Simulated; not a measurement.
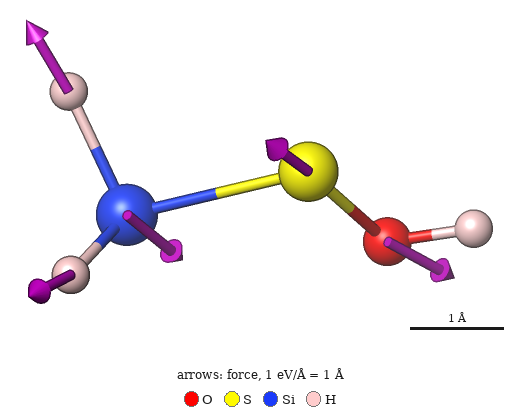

Starting geometry of SiH3SO (charge −1) with the computed forces as purple arrows. A ball-and-stick model, seen from a free direction.

The run was meant to prepare an end point of a later path (torsion) calculation, from a guessed geometry; whether the relaxed structure still is that end point isn't judged here.

Level of theory: RKS PBE-D4/def2-TZVP.

Input
```yaml
crystal:
  periodic: [false, false, false]
  atoms:
    - { symbol: O, position_ang: [-1.20045, -1.5608, -0.34166] }
    - { symbol: S, position_ang: [0.44399, -1.24044, 0.11137] }
    - { symbol: Si, position_ang: [0.99613, -3.33553, 0.25311] }
    - { symbol: H, position_ang: [-1.57914, -0.66568, -0.44436] }
    - { symbol: H, position_ang: [1.62389, -3.34935, 1.59342] }
    - { symbol: H, position_ang: [2.19334, -3.35092, -0.61737] }
total_charge: -1
basis:
  gaussian: { orbitals: def2-TZVP }
hamiltonian:
  xc: pbe
  dispersion: d4
relax:
  f_tol: 0.015
  max_steps: 40
```

Command:
```bash
dft run input.yaml --threads 2 --pin off --max-ram 3072MiB --backend cpu --events-out ev --progress --plain --runs-dir out
```

What follows when this structure is relaxed?

It isn't relaxed: the largest force vector, on Si3, is 1.18 eV/Å. The final displacements have little in common with the starting forces (cosine between the two patterns 0.00). The energy falls by 38.4 kJ/mol in 17 accepted moves (19 points after the start). The largest force component goes from 1.1 to 0.011 eV/Å. The line search rejected the trial steps at points 5, 12 of the run, counted from 0. The atom that moves furthest after the best rigid fit is H4 (1.19 Å). Largest moves by element: H 1.19 Å, O 0.71 Å, S 0.33 Å, Si 0.30 Å. Near-neighbour distances that change, for instance: Si3–H5 1.480 → 1.541 Å, O1–S2 1.736 → 1.767 Å, S2–Si3 2.171 → 2.194 Å, O1–H4 0.977 → 0.987 Å. Among the angles between lasting bonds that change: H5–Si3–H6 100.9° → 96.5°, S2–O1–H4 103.0° → 99.6°, O1–S2–Si3 94.6° → 97.7°. Among other motions, groups turn about O1–S2 by about 180°. Cost: 28 s on 2 threads of Intel(R) Xeon(R) Platinum 8488C (Sapphire Rapids), on a shared host, peak memory 0.21 GiB.

Limits of the set-up: the basis has no diffuse functions, which an anion needs.
